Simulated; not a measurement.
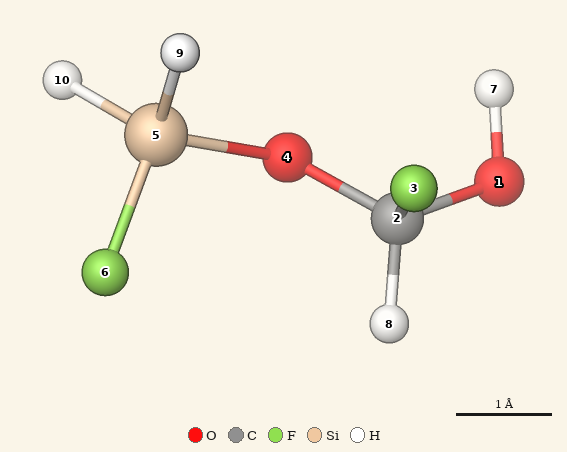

Starting structure of CH4F2O2Si. The picture is a ball-and-stick view, seen at a tilt.

The start comes from PBE-D4/def2-SVP.

These are results of an electronic-structure code, RKS PBE0-D4/def2-TZVP, not measurements.

The input:
```yaml
crystal:
  periodic: [false, false, false]
  atoms:
    - {symbol: O, position_ang: [0.259125, -2.039943, -1.081078]}
    - {symbol: C, position_ang: [-0.279317, -1.123307, -0.235361]}
    - {symbol: F, position_ang: [0.205048, -1.289065, 1.071033]}
    - {symbol: O, position_ang: [0.043549, 0.170248, -0.637687]}
    - {symbol: Si, position_ang: [0.065854, 1.521267, 0.370845]}
    - {symbol: F, position_ang: [-1.402916, 1.686719, 1.067216]}
    - {symbol: H, position_ang: [1.181428, -1.760597, -1.258049]}
    - {symbol: H, position_ang: [-1.378517, -1.288154, -0.192640]}
    - {symbol: H, position_ang: [1.080905, 1.411097, 1.460536]}
    - {symbol: H, position_ang: [0.307841, 2.660535, -0.561815]}
basis:
  gaussian: {orbitals: def2-TZVP}
hamiltonian: {xc: pbe0, dispersion: d4}
relax: {f_tol: 0.005, max_steps: 150}
```

Run as
```bash
dft run in.yaml --threads 4 --pin off --events-out ev --progress --plain --max-ram 10444MiB
```

Q: Where does the relaxation end?

A: The largest moves after the best rigid fit, 0.19 Å, are those of F3 and H9. By element the largest moves are F 0.19 Å, H 0.19 Å, O 0.10 Å, C 0.07 Å, Si 0.03 Å. Among the contacts that change: O4–Si5 1.686 → 1.644 Å, Si5–F6 1.634 → 1.593 Å, C2–F3 1.403 → 1.382 Å, C2–H8 1.112 → 1.092 Å. Among the angles between lasting bonds that change: C2–O4–Si5 125.1° → 127.5°. The energy falls by 2.07 kcal/mol in 12 geometry steps. Largest force component: 1.2 eV/Å at the start, 0.0041 eV/Å at the end.

History of the run:

```json
{"step": "0", "E − E(0), kcal/mol": "0.00", "largest force component, eV/Å": "1.1998"}
{"step": "1", "E − E(0), kcal/mol": "-1.48", "largest force component, eV/Å": "0.7172"}
{"step": "2", "E − E(0), kcal/mol": "-1.98", "largest force component, eV/Å": "0.0770"}
{"step": "3", "E − E(0), kcal/mol": "-2.00", "largest force component, eV/Å": "0.0607"}
{"step": "4", "E − E(0), kcal/mol": "-2.03", "largest force component, eV/Å": "0.0297"}
{"step": "5", "E − E(0), kcal/mol": "-2.04", "largest force component, eV/Å": "0.0190"}
{"step": "6", "E − E(0), kcal/mol": "-2.04", "largest force component, eV/Å": "0.0348"}
{"step": "7", "E − E(0), kcal/mol": "-2.05", "largest force component, eV/Å": "0.0416"}
{"step": "8", "E − E(0), kcal/mol": "-2.06", "largest force component, eV/Å": "0.0500"}
{"step": "9", "E − E(0), kcal/mol": "-2.06", "largest force component, eV/Å": "0.0408"}
{"step": "10", "E − E(0), kcal/mol": "-2.06", "largest force component, eV/Å": "0.0283"}
{"step": "11", "E − E(0), kcal/mol": "-2.07", "largest force component, eV/Å": "0.0125"}
{"step": "12", "E − E(0), kcal/mol": "-2.07", "largest force component, eV/Å": "0.0041"}
```

The structure at the end:

```xyz
10

O     0.1752   -2.0068   -1.1218
C    -0.2314   -1.1160   -0.1906
F     0.3691   -1.3782    1.0262
O     0.1089    0.1671   -0.5573
Si    0.0406    1.5235    0.3685
F    -1.4512    1.7213    0.8923
H     1.0812   -1.7901   -1.3735
H    -1.3075   -1.2347   -0.0462
H     0.9158    1.4361    1.5523
H     0.3824    2.6266   -0.5470
```

After the run, drawn alike:

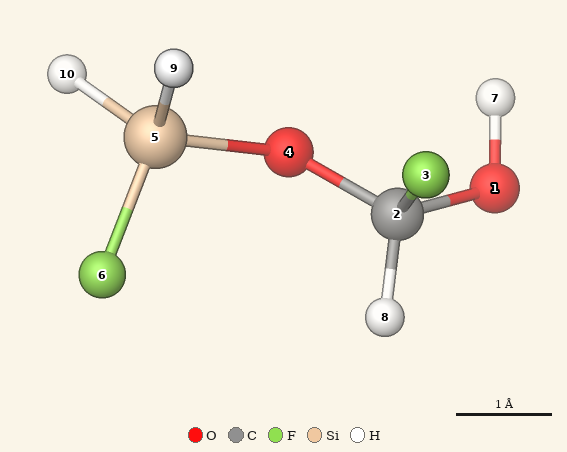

Timing: the PBE0-D4/def2-TZVP relaxation behind this (10 atoms in its input) took 35 s of wall time on 4 threads of Intel Xeon Platinum 8488C. The host was shared with other jobs. The program was a development build.
